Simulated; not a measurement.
## Electronic structure of AlCl2H in real space

```xyz
4

Al    0.4571    0.0000    0.1060
Cl    0.7279    0.0000    2.1814
H     1.6840    0.0000   -0.8715
Cl   -1.5022    0.0000   -0.6266
```

Computed with an electronic-structure code, RKS PBE0-D4/def2-SVP.

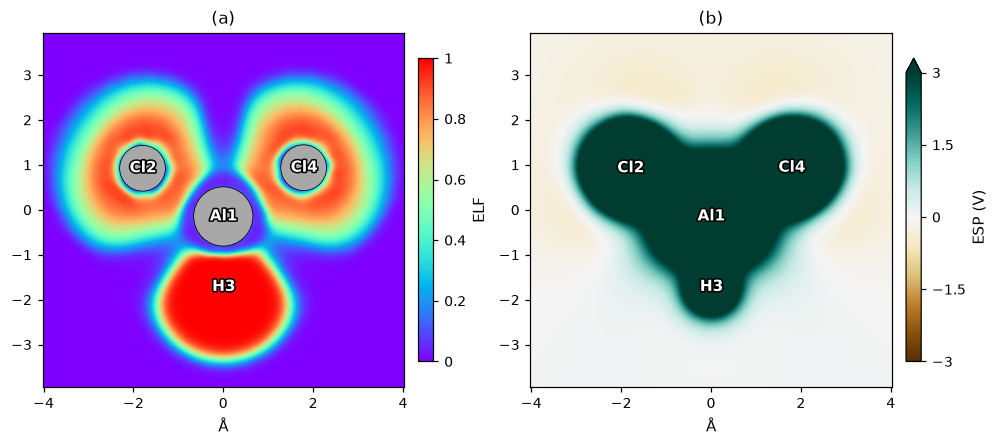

Figure 1. (a) electron localisation function; (b) molecular electrostatic potential on the molecular plane. Grey discs cover the atomic cores in the ELF map.

Q: Describe what can be read from this map.

A: The plane passes through Al, Cl and H nuclei. Al–Cl (2.09 Å): the ELF peaks at about 0.90 in the valence shell of Cl, 0.9 Å from its nucleus, and is about 0.80 at the midpoint. Al–H (1.57 Å): the ELF climbs to about 1 towards the hydrogen. The ELF also peaks beside Cl2 and Cl4, away from the bonds: lone-pair regions. In this plane, outside the dense part of the molecule, the potential is most negative (−0.5 V) near Cl2 and Cl4.

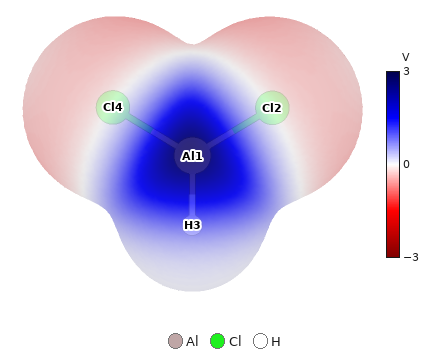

Figure 2. The electrostatic potential painted on the density surface at 0.001 e/bohr³, seen across its widest extent; red is negative and blue positive.

Q: Which sites attract a positive test charge, and which a negative one?

A: A positive charge is drawn to the negative regions and a negative charge to the positive ones. The most negative region (about −0.5 V) lies over Cl2 and Cl4, the most positive (about +2.7 V) over Al1.

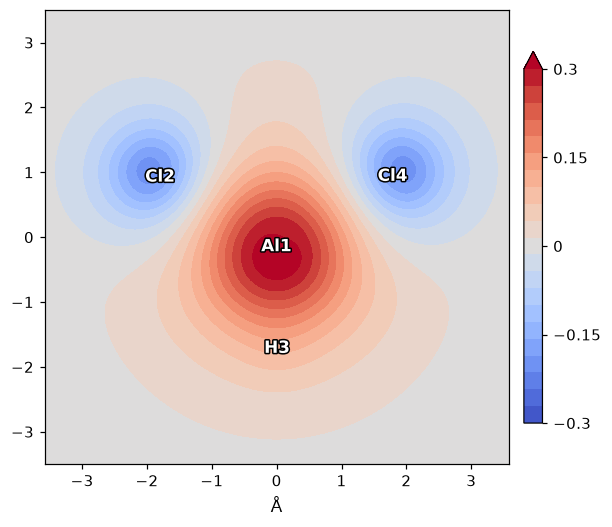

Figure 3. One frontier orbital on a plane 0.8 Å above the molecular plane (values in Å⁻³ᐟ²; the overall sign is arbitrary).

Q: Which orbital is it: HOMO or LUMO?

A: The LUMO, at −1.35 eV. Its weight (Hirshfeld) is mainly on Al1 (about 75 %), Cl2 (about 10 %) and Cl4 (about 10 %); it changes sign across the molecular plane (π type).

Run time: the PBE0-D4/def2-SVP relaxation behind this (4 atoms in its input) took 8.1 s of wall time on one thread of Arm Neoverse V2, with a peak memory of 0.11 GiB. Launch command: `dft run input.yaml --threads 1 --pin off --max-ram 2048MiB --backend cpu --events-out ev --progress --plain --runs-dir out`. The host was shared, and the program was a development build.
